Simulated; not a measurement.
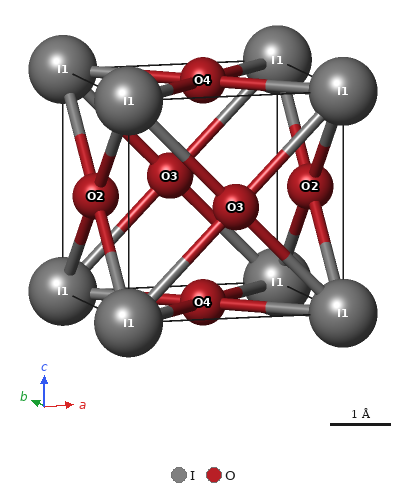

Fig. 1: The structure (ball-and-stick view of the cell of the calculation, seen slightly off an axis; atoms are numbered from 1 in the order of the input).

**Single-point calculation, with input and output: IO$_{3}$**

System: IO$_{3}$ (Pm-3m, 4 atoms in the cell).
Method: DFT PBE, scalar-relativistic, plane waves, PAW, spin-polarised.

The structure was made by swapping elements on the sites of another compound; it need not be a known phase. It belongs to a series of runs on one base structure; here: Cu3Au (L1_2) type (Pm-3m, No. 221). Figures and captions count atoms from 1; the log counts them from 0 in places.

The program's output:
```
Engine: dft, x86_64-unknown-linux-gnu
Pseudopotentials: kind: paw
Pseudopotential: I, paw, valence charge 17, recommended cutoff 420 eV (normal), I.paw
Pseudopotential: O, paw, valence charge 6, recommended cutoff 420 eV (normal), O.paw
Functional definition: PBE
  parameter kappa = 0.804
  parameter beta = 0.06672455060314922
  exchange = pbe_x(kappa = kappa, mu = beta*pi^2/3)
  correlation = pbe_c(beta = beta)
Crystal: 4 atoms, lattice volume = 54.365 Å³
Basis set: ecut = 420 eV, 1045 PW (Γ), exchange–correlation on 54×54×54 points (8 copies of the dense FFT grid, shifted against one another)
Bands: 23, of which v1, the nominal top of the filled ones, is band 18 counted from 1 (17 counted from 0)
Symmetry: 48 space group operations
Space group: Pm-3m (ITA 221), of the structure as read, at distance tolerance 3.8e-5 Å
Magnetic group: BNS 221.92 (UNI 1594), of the structure as read, at distance tolerance 3.8e-5 Å
k-points: 20 of 216
Non-local potential: I, projectors of the file, l = 0: 2, l = 1: 2, l = 2: 2, l = 3: 2
Non-local potential: O, projectors of the file, l = 0: 2, l = 1: 2, l = 2: 1
PAW form: soft (Blöchl's): semilocal exchange-correlation on the pseudo side does not see the compensation charge
PAW one-centre angular grid: I, 590 points (default); XC on 64 Gauss nodes
PAW one-centre angular grid: O, 110 points (default); XC on 64 Gauss nodes
Initial density: superposition of atomic densities (chi_scale 0.1, normalization cell, long waves kept (reshape's long-wave potential 0.01 eV rms))
Starting moments: Σ|m| = 3 μB on 3 of 4 sites
Initial wavefunctions: pseudopotential atomic-orbital guess
Functional: x = pbe(κ = 0.804, μ = 0.2195149727645171), c = pbe(β = 0.06672455060314922)
SCF iter   1: F=—  HF=-9203.895573 eV  |F-HF|=—  |Δ(HF+E_count)|=         —  Δρ=8.14e-2 (↑4.59e-2 ↓8.14e-2)  dr2=1.29e1  dr2_m=6.36e-1  M=1.079 μB ∫|m|=1.775 μB  β_m=0.30  ethr=3.10e-3  ⟨swp⟩=6.6  Hψ=4490  notcnv=0
preconditioner: auto → Kerker (q_TF=auto, 2.535 Å⁻¹)  [metal: Δε(μ)=0.005 eV  Ē_g=12.022 eV  σ=0.100 eV  W_gap=0.03  n_scr=18 (ndim 8)  ℏωp=25.2 eV  f_vac=0.003  D(μ)=4.57/eV (n_scr^D=56)]
spin=Collinear: Kerker preconditioning applied to the charge; magnetization (m = ρ↑ − ρ↓) channel mixes plain (no charge-response kernel on spin).
SCF iter   2: F=—  HF=-9202.578979 eV  |F-HF|=—  |Δ(HF+E_count)|=    1.32e0  Δρ=2.48e-2 (↑2.46e-2 ↓2.48e-2)  dr2=1.09e0  dr2_m=1.61e-1  M=2.063 μB ∫|m|=2.226 μB  β_m=0.30  ethr=3.10e-3  ⟨swp⟩=3.2  Hψ=1744  notcnv=0  defer=30
SCF iter   3: F=—  HF=-9202.487949 eV  |F-HF|=—  |Δ(HF+E_count)|=   9.10e-2  Δρ=2.16e-2 (↑1.86e-2 ↓2.16e-2)  dr2=3.94e-1  dr2_m=1.31e-1  M=2.102 μB ∫|m|=2.300 μB  β_m=1.00  ethr=3.10e-3  ⟨swp⟩=2.0  Hψ=956  notcnv=0  defer=31
SCF iter   4: F=—  HF=-9202.468360 eV  |F-HF|=—  |Δ(HF+E_count)|=   1.96e-2  Δρ=1.39e-2 (↑4.83e-3 ↓1.39e-2)  dr2=3.97e-2  dr2_m=3.71e-2  M=2.258 μB ∫|m|=2.392 μB  β_m=1.00  ethr=1.13e-3  ⟨swp⟩=2.9  Hψ=1662  notcnv=0  defer=35
SCF iter   5: F=—  HF=-9202.500021 eV  |F-HF|=—  |Δ(HF+E_count)|=   3.17e-2  Δρ=8.10e-3 (↑3.10e-3 ↓8.10e-3)  dr2=1.76e-2  dr2_m=3.91e-3  M=2.278 μB ∫|m|=2.377 μB  β_m=1.00  ethr=1.13e-4  ⟨swp⟩=2.5  Hψ=1563  notcnv=0  defer=27
SCF iter   6: F=—  HF=-9202.524899 eV  |F-HF|=—  |Δ(HF+E_count)|=   2.49e-2  Δρ=3.76e-3 (↑1.85e-3 ↓3.76e-3)  dr2=8.33e-3  dr2_m=5.32e-4  M=2.261 μB ∫|m|=2.343 μB  β_m=0.30  ethr=5.02e-5  ⟨swp⟩=2.1  Hψ=1245  notcnv=0  defer=26
Mixer restart at iter 6: flushing history
spin-set hold released at iteration 6 (site moments contracting): the magnetisation degrees of freedom join the quasi-Newton model from the next iteration; the mixer history was flushed
SCF iter   7: F=—  HF=-9202.540762 eV  |F-HF|=—  |Δ(HF+E_count)|=   1.59e-2  Δρ=2.99e-3 (↑1.18e-3 ↓2.99e-3)  dr2=3.16e-3  dr2_m=4.94e-4  M=2.269 μB ∫|m|=2.345 μB  β_m=0.65  ethr=2.38e-5  ⟨swp⟩=1.4  Hψ=922  notcnv=0  defer=26
SCF iter   8: F=—  HF=-9202.558682 eV  |F-HF|=—  |Δ(HF+E_count)|=   1.79e-2  Δρ=1.63e-3 (↑5.58e-4 ↓1.63e-3)  dr2=1.29e-3  dr2_m=2.51e-4  M=2.271 μB ∫|m|=2.335 μB  β_m=0.66  ethr=9.03e-6  ⟨swp⟩=2.0  Hψ=1440  notcnv=0  defer=26
SCF iter   9: F=—  HF=-9202.558903 eV  |F-HF|=—  |Δ(HF+E_count)|=   2.21e-4  Δρ=4.39e-4 (↑2.94e-4 ↓4.39e-4)  dr2=1.43e-4  dr2_m=4.77e-5  M=2.276 μB ∫|m|=2.335 μB  β_m=0.83  ethr=3.68e-6  ⟨swp⟩=2.1  Hψ=1305  notcnv=0  defer=26
SCF iter  10: F=—  HF=-9202.558961 eV  |F-HF|=—  |Δ(HF+E_count)|=   5.81e-5  Δρ=1.02e-4 (↑7.01e-5 ↓1.02e-4)  dr2=8.19e-6  dr2_m=2.48e-6  M=2.274 μB ∫|m|=2.331 μB  β_m=0.92  ethr=4.09e-7  ⟨swp⟩=2.2  Hψ=1261  notcnv=0  defer=26
SCF iter  11: F=—  HF=-9202.558982 eV  |F-HF|=—  |Δ(HF+E_count)|=   2.09e-5  Δρ=2.95e-5 (↑2.95e-5 ↓2.01e-5)  dr2=8.89e-7  dr2_m=1.82e-7  M=2.273 μB ∫|m|=2.329 μB  β_m=0.96  ethr=2.34e-8  ⟨swp⟩=1.8  Hψ=1170  notcnv=0  defer=26
SCF iter  12: F=-9202.558982 eV  HF=-9202.558982 eV  |F-HF|=6.52e-8  |Δ(HF+E_count)|=   4.45e-7  Δρ=5.11e-6 (↑4.32e-6 ↓5.11e-6)  dr2=5.80e-8  dr2_m=1.27e-9  M=2.273 μB ∫|m|=2.329 μB  ethr=2.86e-10  ⟨swp⟩=6.8  Hψ=4718  notcnv=0
SCF 1 converged in 12 iterations: F = -9202.558982 eV  dr2 = 5.80e-8
  greatest PAW one-centre occupation: 0.999 electrons in one spin orbital (limit 2), on the I atom at site 0 (counted from 0), in its partial waves of l = 2
```

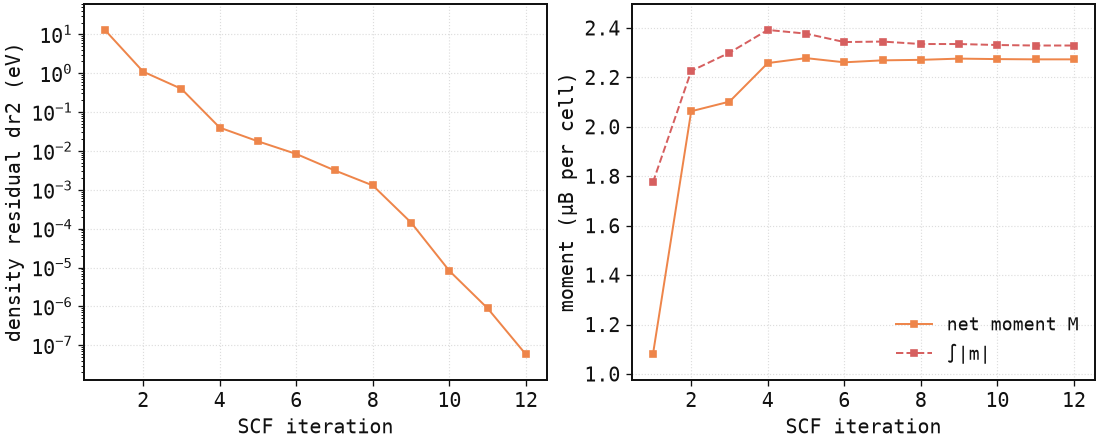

Fig. 2: Convergence of the self-consistent field: density residual dr2 and magnetic moment against the SCF iteration. The residual falls at every step. The net moment goes from 1.1 to 2.3 μB per cell.

```
SCF converged after 12 iterations
Magnetization: 2.2731 μB (18.6366 up, 16.3634 down)
Absolute magnetization: 2.3282 μB (∫|ρ↑−ρ↓|, with the PAW one-centre terms)
Spin contamination: 0.0221 ħ² per cell (⟨S²⟩ above its minimum at these occupations)
Per-site moments (μB) at R_I (Å): [(0.001976055133747838, 1.1049629263995802), (0.7519884481506652, 1.1049629263995802), (0.7519884481506657, 1.1049629263995802), (0.7519884481506656, 1.1049629263995802)]
Free energy (F): -9202.558982 eV
Harris-Foulkes:  -9202.558982 eV  (|F-HF|=6.52e-8)
Internal energy: -9202.546978 eV  (E = F + TS)
E sigma→0 (E₀):  -9202.552980 eV
Entropy (-TS):   -0.012004 eV (-3.001 meV/atom)
Fermi energy:    7.520815 eV
--- Per-component energies (eV) ---
  E_band       = -380.090255
  E_kinetic    = 690.315089
  E_local      = -2315.853408  (includes V_loc(G=0)·N_el)
  E_nonlocal   = 50.446259
  E_hartree    = 1051.736486
  E_xc         = -342.280406
  E_vxc        = -401.266318  (∫ρ·V_xc dr)
  E_paw        = -5279.410303  (= ΣΔE_a)
  E_vpaw       = -507.205664  (= ΣTr[D̂ρ^β])
  E_aug_tail   = 0.006891  (compensation charges beyond the density's cutoff)
  E_ewald      = -3057.507586
  E_smearing   = -0.012004  (= −TS)
  E_closure    = 0.000000  (closes the sum)
  Σ components = -9202.558982   (vs F -9202.558982, Δ=0.00e0)
--- Forces (eV/Å), atoms counted from 1 ---
  atom   1  I     -0.00000000     0.00000000    -0.00000000
  atom   2  O      0.00000000     0.00000000    -0.00000000
  atom   3  O      0.00000000    -0.00000000    -0.00000000
  atom   4  O      0.00000000    -0.00000000    -0.00000000
  max |Σ_I F_I| component: 5.21e-29 eV/Å
--- Stress (GPa, compression-positive) ---
      -14.532317       0.000000       0.000000
        0.000000     -14.532317       0.000000
        0.000000       0.000000     -14.532317
  P = ⅓ Tr σ = -14.5323 GPa (-145.323 kbar)
--- Band table (eV; the first three rows and the last of 40) ---
  k-point 0 ↑: bands = ["-39.6677", "-39.6677", "-39.6556", "-39.6556", "-39.6556", "-11.5305", "-9.1328", "-9.1328", "-4.8238", "2.1998", "2.1998", "2.1998", "5.6679", "5.6679", "5.6679", "5.9267", "5.9267", "5.9267", "9.4253", "9.4253", "9.4253", "15.1925", "15.1925"]
  k-point 1 ↑: bands = ["-39.6677", "-39.6671", "-39.6558", "-39.6558", "-39.6557", "-11.3751", "-9.2710", "-9.1236", "-5.0317", "2.4010", "2.4010", "2.6509", "5.4841", "5.4841", "5.5079", "5.8029", "5.9239", "5.9239", "8.6830", "9.1443", "9.1443", "15.6563", "16.0692"]
  k-point 2 ↑: bands = ["-39.6677", "-39.6657", "-39.6562", "-39.6562", "-39.6556", "-10.9429", "-9.6829", "-9.1051", "-5.3887", "2.9719", "2.9719", "3.7306", "4.7909", "4.7909", "5.2145", "5.5881", "6.0945", "6.0945", "7.1999", "8.6156", "8.6156", "16.6628", "17.9237"]
  k-point 19 ↓: bands = ["-39.6608", "-39.6608", "-39.6557", "-39.6557", "-39.6557", "-8.3942", "-8.3942", "-8.3942", "-5.4742", "1.1737", "1.1737", "1.1737", "4.2998", "7.4595", "7.4595", "7.4595", "8.8148", "8.8148", "10.1263", "10.1263", "10.1263", "18.4712", "18.4712"]
--- Löwdin populations: 4 sites ---
  site symbol       q [e]    m [muB]
     0      I     15.5056    -0.0166
     1      O      6.4462     0.7702
     2      O      6.4462     0.7702
     3      O      6.4462     0.7702
  spilling = 0.004452 (of n_electrons = 35.000000)
```

File populations.tsv:
```
# site	symbol	l	j	q_up	q_dn
# orbitals = lowdin
# n_electrons = 35.000000
# spilling = 0.004452
0	I	0_5S	-	0.994730	0.992123
0	I	1_5P	-	1.749900	1.769139
0	I	2_4D	-	4.999852	4.999822
1	O	0_2S	-	0.993822	0.991301
1	O	1_2P	-	2.614393	1.846691
2	O	0_2S	-	0.993822	0.991301
2	O	1_2P	-	2.614393	1.846691
3	O	0_2S	-	0.993822	0.991301
3	O	1_2P	-	2.614393	1.846691
```

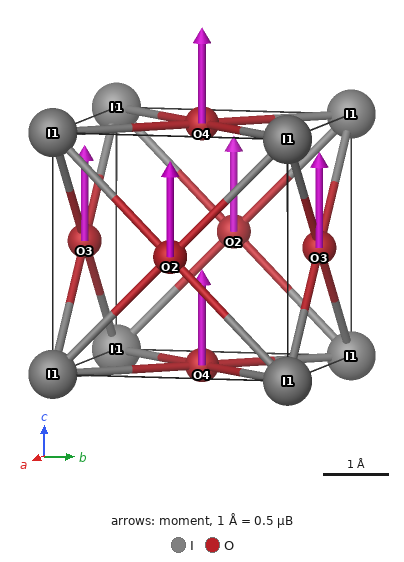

Fig. 3: Magnetic moments of the sites as pink arrows (ball-and-stick view of the cell of the calculation, seen slightly off an axis; atoms are numbered from 1 in the order of the input); small moments hardly show. The run is collinear, so the axis drawn is arbitrary. Site moments: all 3 O atoms (0.75 μB). They are counted near the atoms and needn't add up to the moment of the cell.

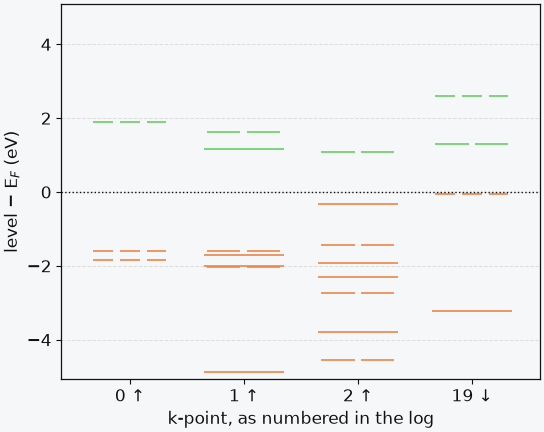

Fig. 4: Kohn–Sham levels near the Fermi level (dotted) at the few k-points that the log prints; levels within 0.02 eV of each other stand side by side. The system is metallic on the full mesh.

This output came from the following input.

Input file:
```yaml
crystal:
  lattice:
    - [3.7882510459, 0.0, 0.0]
    - [0.0, 3.7882510459, 0.0]
    - [0.0, 0.0, 3.7882510459]
  atoms:
    - { symbol: I, position: [0.0, 0.0, 0.0] }
    - { symbol: O, position: [0.0, 0.5, 0.5], spin: 1.0 }
    - { symbol: O, position: [0.5, 0.0, 0.5], spin: 1.0 }
    - { symbol: O, position: [0.5, 0.5, 0.0], spin: 1.0 }
basis:
  ecutwfc: 420
kpoints:
  mp_grid: { grid: [6, 6, 6] }
hamiltonian:
  xc: pbe
scf:
  occupations: { method: gaussian, width: 0.1 }
  lower_state_search: "off"
output:
  forces: true
  stress: true
  eigenvalues: true
  populations: true
magnetization:
  spin_polarized: true
```

Launch command:
```bash
dft run input.yaml --threads 1 --pin off --max-ram 2560MiB --backend cpu --events-out ev --progress --plain --runs-dir out
```

Results in brief:

```csv
quantity,value
outcome,converged
space group (tolerance 0.01 Å),Pm-3m (221)
electrons treated,35
free energy,−9202.5590 eV
Fermi energy,7.521 eV
gap on the k-point mesh,none (metallic)
net moment of the cell,2.27 μB
integrated absolute moment,2.33 μB
pressure,−14.53 GPa
largest force (length of the vector),under 0.001 eV/Å
hardware,"1 thread of Intel Xeon (Sapphire Rapids), 176 GiB of memory available, shared host"
wall time,4.6 s
peak memory,0.36 GiB
```

Notes:

The cell is under a tension of 14.5 GPa at this level, so it is not at its equilibrium volume.
